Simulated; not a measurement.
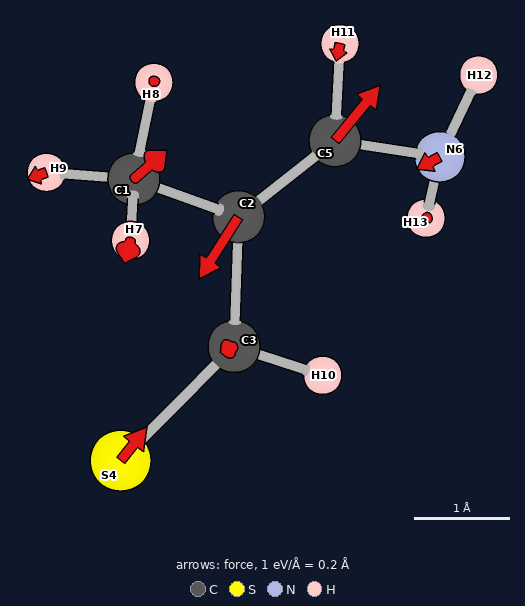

Starting geometry of C4H7NS with the computed forces as red arrows. A ball-and-stick model, seen at a tilt.

The run was meant to prepare an end point of a later path (inversion) calculation, from a guessed geometry; whether the relaxed structure still is that end point isn't judged here.

The calculation used an electronic-structure code, RKS r2SCANh/def2-SVP. Settings: no spin polarisation; force threshold 0.015 eV/Å; at most 40 steps.

Q: What follows when this structure is relaxed?

A: It isn't relaxed: the largest force vector, on C2, is 3.96 eV/Å. The final displacements have little in common with the starting forces (cosine between the two patterns 0.23). After 9 geometry steps the energy has fallen by 43.0 kJ/mol. The largest force component goes from 2.8 to 0.002 eV/Å. H13 moves most after the best rigid fit: 0.30 Å. Largest moves by element: H 0.30 Å, S 0.16 Å, N 0.15 Å, C 0.09 Å. Near-neighbour distances that change, for instance: C2–C3 1.488 → 1.427 Å, C3–S4 1.702 → 1.645 Å, C1–H7 1.050 → 1.100 Å, C2–C5 1.330 → 1.379 Å. Among the angles between lasting bonds that change: H7–C1–H9 114.2° → 105.8°, H12–N6–H13 110.5° → 117.6°, C5–N6–H13 114.8° → 121.9°. The run took 60 s on 2 threads of Arm Neoverse V2, with other jobs on the host, peak memory 0.31 GiB.
